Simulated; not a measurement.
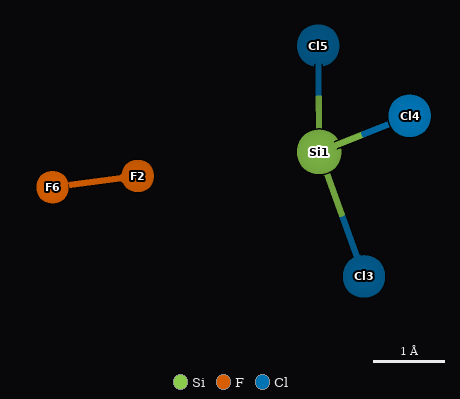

This is the input geometry for a relaxation of SiCl3F2 (multiplicity 2). The picture is a ball-and-stick view, seen at a tilt.

The run was meant to prepare an end point of a later path (reaction) calculation, from a guessed geometry; whether the relaxed structure still is that end point isn't judged here.

Level of theory: UKS B3LYP/def2-SVP.

Input file:
```yaml
crystal:
  periodic: [false, false, false]
  atoms:
    - { symbol: Si, position_ang: [0.000626, 0.0, -0.30582] }
    - { symbol: F, position_ang: [0.000188, 0.0, 2.485973] }
    - { symbol: Cl, position_ang: [1.95728, 0.0, -0.995239] }
    - { symbol: Cl, position_ang: [-0.977751, 1.694493, -0.995157] }
    - { symbol: Cl, position_ang: [-0.977751, -1.694493, -0.995157] }
    - { symbol: F, position_ang: [-0.000393, 0.0, 3.7975] }
magnetization:
  spin_polarized: true
  initial_magnetization: 1
basis:
  gaussian: { orbitals: def2-SVP }
hamiltonian:
  xc: b3lyp
relax:
  f_tol: 0.03
  max_steps: 50
output:
  orbitals: {}
```

Launched with:
```bash
dft run input.yaml --threads 4 --pin off --max-ram 5120MiB --backend cpu --events-out ev --progress --plain --runs-dir out
```

### What does the optimiser find from here?

After 10 geometry steps the energy has fallen by 110.8 kcal/mol. Largest force component: 5.2 eV/Å at the start, 0.0098 eV/Å at the end. The atom that moves furthest after the best rigid fit is F2 (1.00 Å). Largest moves by element: F 1.00 Å, Cl 0.24 Å, Si 0.18 Å. Among the contacts that change: Si1–F2 2.792 → 1.611 Å, F2–F6 1.312 → 2.426 Å, Si1–Cl3 2.075 → 2.039 Å. New bonds form, among them: Si1–F2 (2.79 → 1.61 Å). Bonds break, among them: F2–F6 (1.31 → 2.43 Å).

Final geometry:

```xyz
6

Si   -0.0007    0.0000   -0.1280
F    -0.0019    0.0000    1.4831
Cl    1.9395    0.0000   -0.7554
Cl   -0.9687    1.6803   -0.7585
Cl   -0.9687   -1.6803   -0.7585
F     0.0027    0.0000    3.9096
```

The end point in the same view:

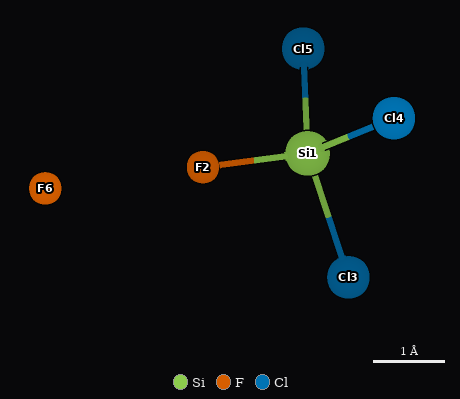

Limits of the set-up: the start holds two separate molecules, 2.8 Å apart at their closest, whose relative position is a soft coordinate and is computed without a dispersion correction.

The B3LYP/def2-SVP relaxation behind this (6 atoms in its input) took 40 s of wall time on 4 threads of Intel Xeon at 2.8 GHz (Skylake/Cascade Lake), with a peak memory of 0.42 GiB. The host was shared, and the program was a development build.
